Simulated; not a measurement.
## Run report: AlPH2F, single-point calculation (part 1 of 4)

AlPH2F (slab, 5 atoms in the cell), computed with DFT PBE+D3(BJ), scalar-relativistic, plane waves, PAW, spin-polarised.

Figures and captions count atoms from 1; the log counts them from 0 in places.

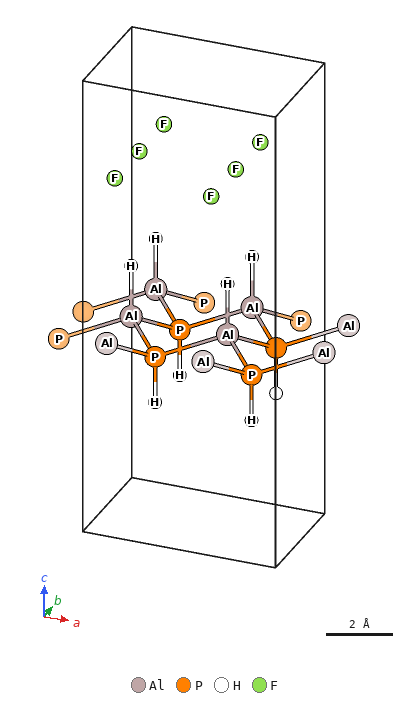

Fig. 1: The input geometry (ball-and-stick view of the 2 × 2 repeat of the cell, with the vacuum cut short, seen slightly off an axis; neighbours outside the cell are drawn fainter).

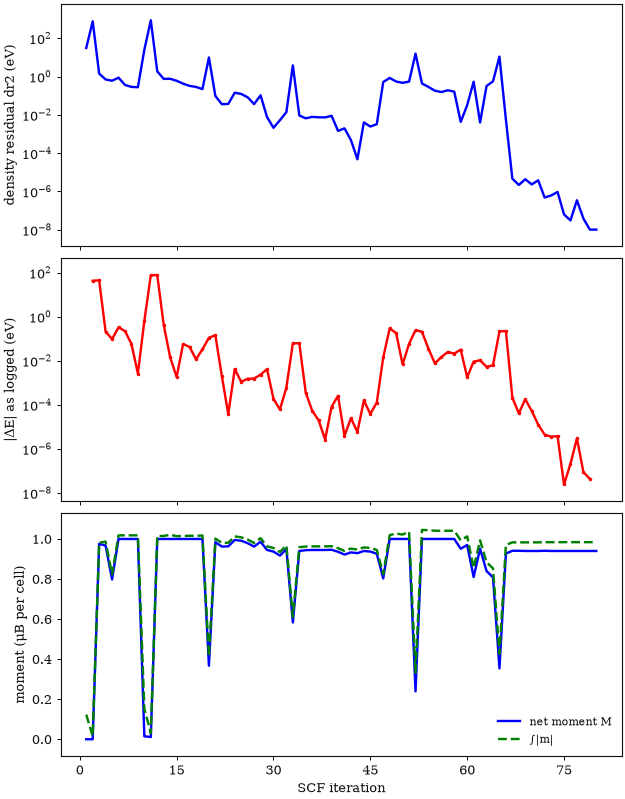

Fig. 2: Convergence of the self-consistent field: density residual dr2, size of the energy change and magnetic moment against the SCF iteration. The residual falls unevenly and jumps up by a factor of two or more 17 times on the way down. The net moment goes from 0.0 to 0.9 μB per cell.

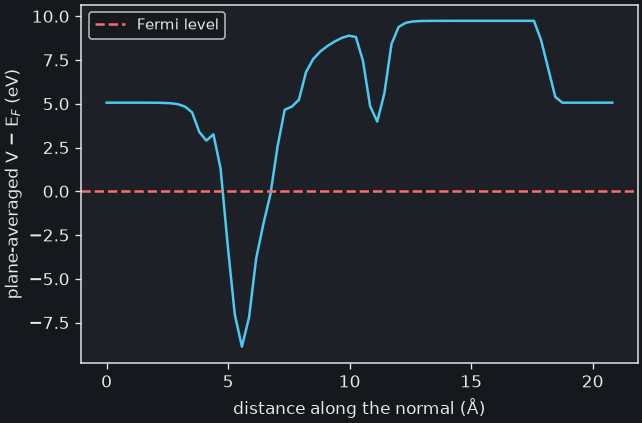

Fig. 3: Plane average of the electrostatic potential energy of an electron across the cell, from the Fermi level. The vacuum level lies 9.74 eV above the Fermi level on the upper side and 5.06 eV on the lower.

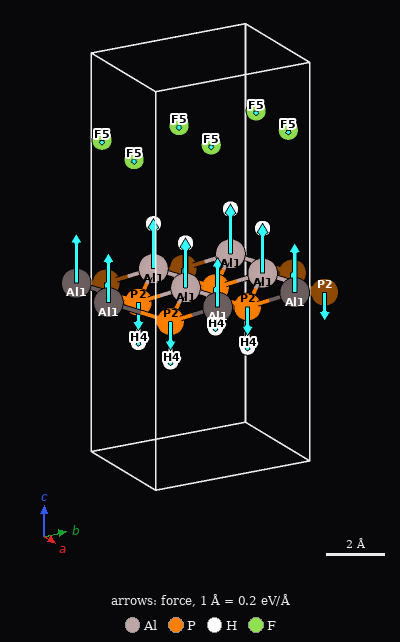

Fig. 4: Forces on the atoms as teal arrows (ball-and-stick view of the 2 × 2 repeat of the cell, with the vacuum cut short, seen slightly off an axis; neighbours outside the cell are drawn fainter; atoms are numbered from 1 in the order of the input). The largest act on Al1 (0.36 eV/Å); P2 (0.21 eV/Å). The geometry is not a stationary point of this energy.

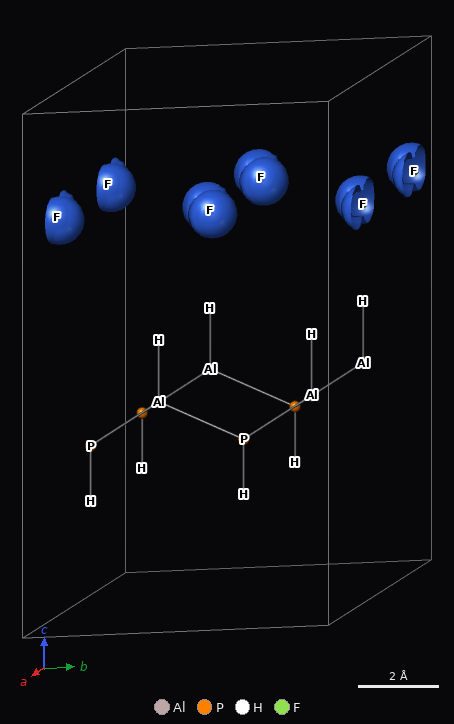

Fig. 5: Isosurface of the magnetisation density (up minus down) at +0.1 e/Å³ (blue), seen slightly off an axis. Sticks mark near contacts. The spin density sits on F: +0.9 μB in one cell of 5 atoms: a single local moment. The cell of the calculation (5 atoms) carries 0.9 μB net. The fields are those of the smooth PAW valence density.

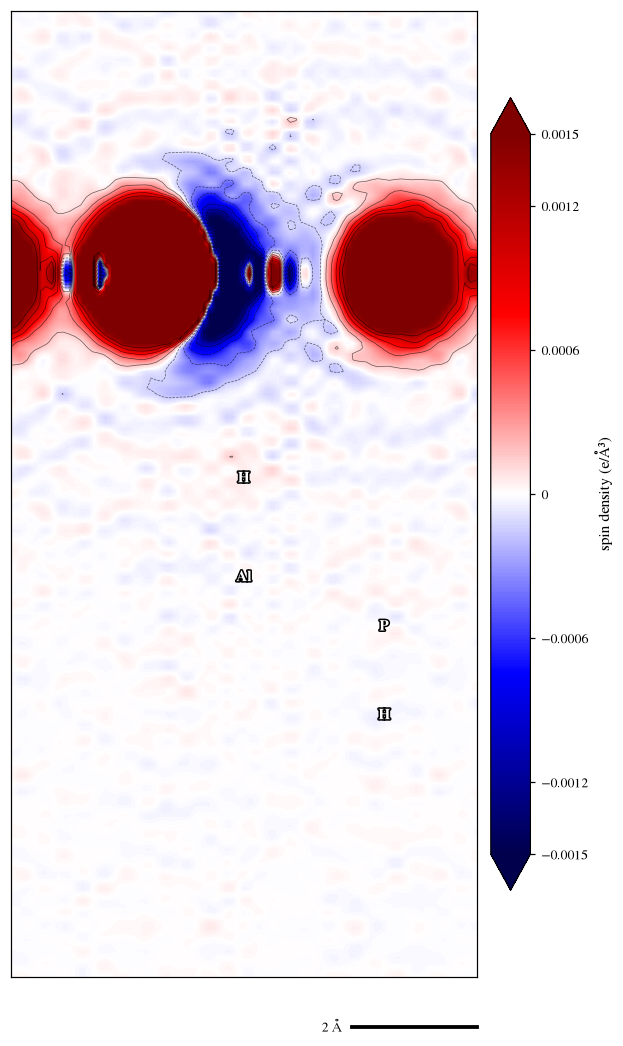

Fig. 6: Magnetisation density (up minus down) on the (110) plane of the calculation cell, a cut from vacuum to vacuum. Atoms in the plane: Al, P and H. The spin density sits on F: +0.9 μB in one cell of 5 atoms: a single local moment. The cell of the calculation (5 atoms) carries 0.9 μB net.

The input that produced these results follows, with the program's output.

**Input file**
```yaml
crystal:
  lattice:
    - [3.9064434936, 0.0, 0.0]
    - [-1.9532217468, 3.3830793039, 0.0]
    - [0.0, 0.0, 21.100116912]
  atoms:
    - { symbol: Al, position: [0.3333333333, 0.6666666667, 0.2945180986] }
    - { symbol: P, position: [0.6666666667, 0.3333333333, 0.2569888757] }
    - { symbol: H, position: [0.3333333333, 0.6666666667, 0.369671739] }
    - { symbol: H, position: [0.6666666667, 0.3333333333, 0.1895724093] }
    - { symbol: F, position: [0.3333333333, 1.0, 0.5260689767], spin: 1.0 }
basis:
  ecutwfc: 420
kpoints:
  mp_grid: { grid: [9, 9, 1] }
hamiltonian:
  xc: pbe
  dispersion: d3bj
scf:
  occupations: { method: gaussian, width: 0.05 }
output:
  forces: true
  eigenvalues: true
  populations: true
  write_density: true
  write_potential: true
  elf: true
  volumetric_format: npy
magnetization:
  spin_polarized: true
efield:
  axis: 3
  dipole_correction: true
  ramp_width: 0.04
```

Command:
```bash
dft run input.yaml --threads 1 --pin off --max-ram 3072MiB --backend cpu --events-out ev --progress --plain --runs-dir out
```

**What the program printed**
```
Engine: dft, x86_64-unknown-linux-gnu
Pseudopotentials: kind: paw
Pseudopotential: Al, paw, valence charge 3, recommended cutoff 420 eV (normal), Al.paw
Pseudopotential: P, paw, valence charge 5, recommended cutoff 420 eV (normal), P.paw
Pseudopotential: H, paw, valence charge 1, recommended cutoff 420 eV (normal), H.paw
Pseudopotential: F, paw, valence charge 7, recommended cutoff 420 eV (normal), F.paw
Functional definition: PBE
  parameter kappa = 0.804
  parameter beta = 0.06672455060314922
  exchange = pbe_x(kappa = kappa, mu = beta*pi^2/3)
  correlation = pbe_c(beta = beta)
Crystal: 5 atoms, lattice volume = 278.855 Å³
Basis set: ecut = 420 eV, 5519 PW (Γ), exchange–correlation on 54×54×288 points (8 copies of the dense FFT grid, shifted against one another)
Bands: 14, of which v1, the nominal top of the filled ones, is band 9 counted from 1 (8 counted from 0)
Symmetry: 1 space group operations
k-points: 41 of 81 (time reversal used)
Non-local potential: Al, projectors of the file, l = 0: 2, l = 1: 2, l = 2: 1
Non-local potential: P, projectors of the file, l = 0: 2, l = 1: 2, l = 2: 2
Non-local potential: H, projectors of the file, l = 0: 2, l = 1: 1
Non-local potential: F, projectors of the file, l = 0: 2, l = 1: 2, l = 2: 1
PAW form: soft (Blöchl's): semilocal exchange-correlation on the pseudo side does not see the compensation charge
PAW one-centre angular grid: Al, 110 points (default); XC on 64 Gauss nodes
PAW one-centre angular grid: P, 110 points (default); XC on 64 Gauss nodes
PAW one-centre angular grid: H, 110 points (default); XC on 64 Gauss nodes
PAW one-centre angular grid: F, 110 points (default); XC on 64 Gauss nodes
Starting moments: Σ|m| = 1 μB on 1 of 5 sites
Initial wavefunctions: pseudopotential atomic-orbital guess
Functional: x = pbe(κ = 0.804, μ = 0.2195149727645171), c = pbe(β = 0.06672455060314922)
```

Cost: the PBE+D3(BJ) single point behind this (5 atoms in its input) took 3.1 min of wall time on one thread of AMD EPYC 9R45 (Zen 5), with a peak memory of 0.98 GiB. The host was shared, so the time is rough. The program was a development build.
